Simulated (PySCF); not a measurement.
**Run report: C₄H₉B, NMR shielding calculation**

- system: C₄H₉B, SMILES BCCC=C
- method: GIAO mPW1PW91/pcSseg-1 NMR shielding, non-relativistic, IEF-PCM benzene (PySCF 2.14.0)

The geometry comes from this level: GFN2-xTB. It belongs to a series of runs on one base structure; here: solvent benzene; mPW1PW91/pcSseg-1. Figures and captions count atoms from 1; the log counts them from 0 in places.

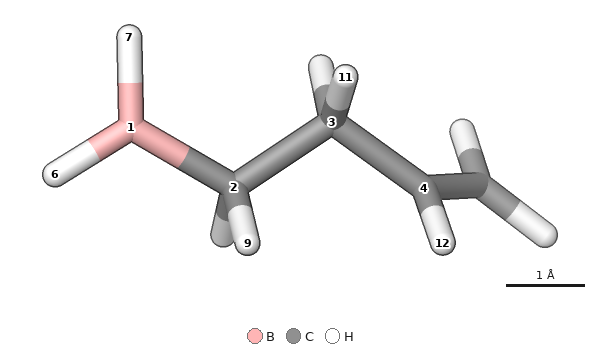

The input geometry (stick view, seen at a tilt; atoms are numbered from 1 in the order of the input). Bond lengths as drawn: B–C 1.57 Å, B–H 1.17 Å, C–C 1.32 to 1.54 Å and C–H 1.08 to 1.10 Å.

### Input
```
{"job": {"kind": "nmr", "xc": "mPW1PW91", "basis": "pcSseg-1", "solvent": "benzene", "pop": true}, "charge": 0, "multiplicity": 1}
B     -2.303171     0.681514     0.603307
C     -1.112374     0.062612    -0.205507
C      0.217270    -0.117819     0.542648
C      1.261595    -0.717247    -0.343764
C      2.395305    -0.128567    -0.674867
H     -3.331194     0.833898     0.066145
H     -2.185783     0.987886     1.725358
H     -0.929563     0.678637    -1.093474
H     -1.422721    -0.907026    -0.611751
H      0.560947     0.846811     0.919696
H      0.054085    -0.777202     1.399547
H      1.024443    -1.698512    -0.737546
H      3.115570    -0.594102    -1.326522
H      2.654913     0.848646    -0.300371
```

The first line tells a small driver script what to run in PySCF; the rest is the geometry in Å.

Launch command:
```bash
OMP_NUM_THREADS=1 python <driver script> task.json out
```

### Log
```
coarse grid: 11016 points
cycle   1  E = -182.5040494679  dE =  2.947e-01  |g| = 3.681e-01  |ddm| = 3.096e+00
cycle   2  E = -182.5072648519  dE = -3.215e-03  |g| = 3.647e-01  |ddm| = 6.345e-01
cycle   3  E = -182.5427453719  dE = -3.548e-02  |g| = 2.742e-02  |ddm| = 3.243e-01
cycle   4  E = -182.5428747684  dE = -1.294e-04  |g| = 1.648e-02  |ddm| = 3.794e-02
cycle   5  E = -182.5429388098  dE = -6.404e-05  |g| = 5.213e-03  |ddm| = 1.563e-02
cycle   6  E = -182.5429454627  dE = -6.653e-06  |g| = 1.370e-03  |ddm| = 4.560e-03
final grid: 104392 points
cycle   7  E = -182.5736321083  dE = -3.269e-05  |g| = 5.305e-03  |ddm| = 2.305e-02
cycle   8  E = -182.5736310131  dE =  1.095e-06  |g| = 5.839e-03  |ddm| = 9.200e-03
cycle   9  E = -182.5736396625  dE = -8.649e-06  |g| = 5.209e-04  |ddm| = 4.492e-03
cycle  10  E = -182.5736397244  dE = -6.191e-08  |g| = 1.989e-04  |ddm| = 5.073e-04
cycle  11  E = -182.5736397333  dE = -8.932e-09  |g| = 6.780e-05  |ddm| = 1.979e-04
cycle  12  E = -182.5736397345  dE = -1.196e-09  |g| = 1.193e-05  |ddm| = 5.986e-05
cycle  13  E = -182.5736397346  dE = -3.467e-11  |g| = 2.520e-06  |ddm| = 1.267e-05
```

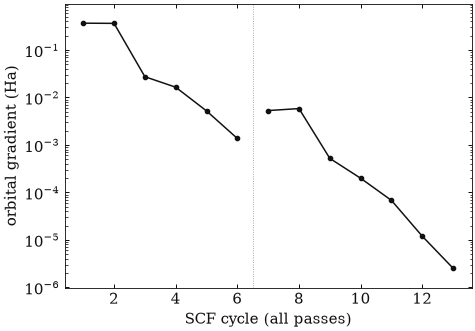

Convergence of the self-consistent field: orbital gradient against the SCF cycle. The dotted line marks the change from a coarse to the final integration grid. The first 6 cycles use a coarse grid, the final grid takes over at cycle 7, and the field converges after 13 cycles in all.

```
converged SCF energy = -182.5736397346

GIAO shielding tensors (ppm)
atom      isotropic    diamagn.    paramagn.     s11        s22        s33       span
  0 B        9.021     190.638    -181.617    -71.327    -28.137    126.526    197.853
  1 C      148.687     251.505    -102.817    115.140    162.796    168.125     52.986
  2 C      147.269     247.869    -100.599    127.683    143.462    170.663     42.980
  3 C       34.375     256.549    -222.174    -91.335     40.877    153.584    244.919
  4 C       67.020     253.716    -186.696    -43.557     87.779    156.838    200.396
  5 H       23.781      29.112      -5.331     16.086     27.202     28.055     11.969
  6 H       23.798      29.520      -5.722     14.993     27.994     28.406     13.414
  7 H       30.185      31.445      -1.259     25.560     30.023     34.973      9.414
  8 H       29.898      31.213      -1.315     25.311     29.478     34.905      9.594
  9 H       29.412      33.058      -3.646     26.074     28.904     33.257      7.183
 10 H       29.165      31.551      -2.386     25.929     27.505     34.061      8.132
 11 H       25.504      31.774      -6.269     23.183     25.109     28.221      5.038
 12 H       26.534      29.007      -2.474     23.768     25.571     30.262      6.494
 13 H       26.354      31.565      -5.210     23.212     25.809     30.042      6.830
```

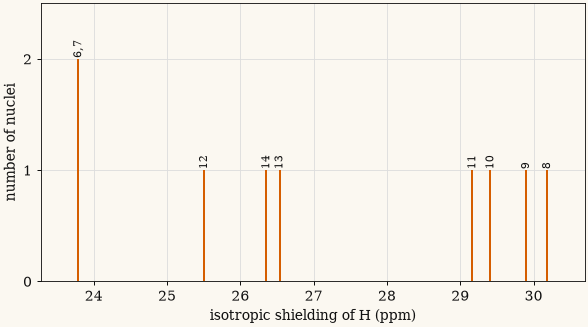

Isotropic shieldings of the hydrogen nuclei in this fixed geometry, labelled by atom number; shielding grows to the right, so chemical shift grows to the left. The least shielded is H6 (23.8 ppm), the most shielded H8 (30.2 ppm).

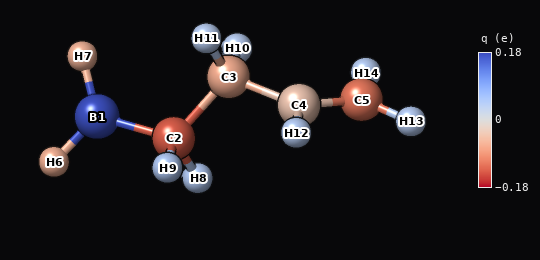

Hirshfeld charges, as the colour of each atom (ball-and-stick view, seen at a tilt; atoms are numbered from 1 in the order of the input). By element: B +0.17, C −0.13 to −0.04 and H −0.06 to +0.05 e.

### Results in brief

| quantity | value |
| --- | --- |
| outcome | converged |
| total energy | −182.573640 hartree |
| HOMO | −7.39 eV |
| LUMO | −1.27 eV |
| dipole moment | 0.34 D |
| isotropic shielding, B | 9.0 ppm |
| isotropic shielding, C | 34.4 to 148.7 ppm |
| isotropic shielding, H | 23.8 to 30.2 ppm |
| hardware | 1 CPU thread, shared host |
| wall time | 14 s |
| peak memory | 0.7 GiB |

### Remarks

Settings chosen away from the usual ones: solvent benzene; mPW1PW91/pcSseg-1.

Hardware used: one thread of Arm Neoverse V1. The machine was shared with other jobs.
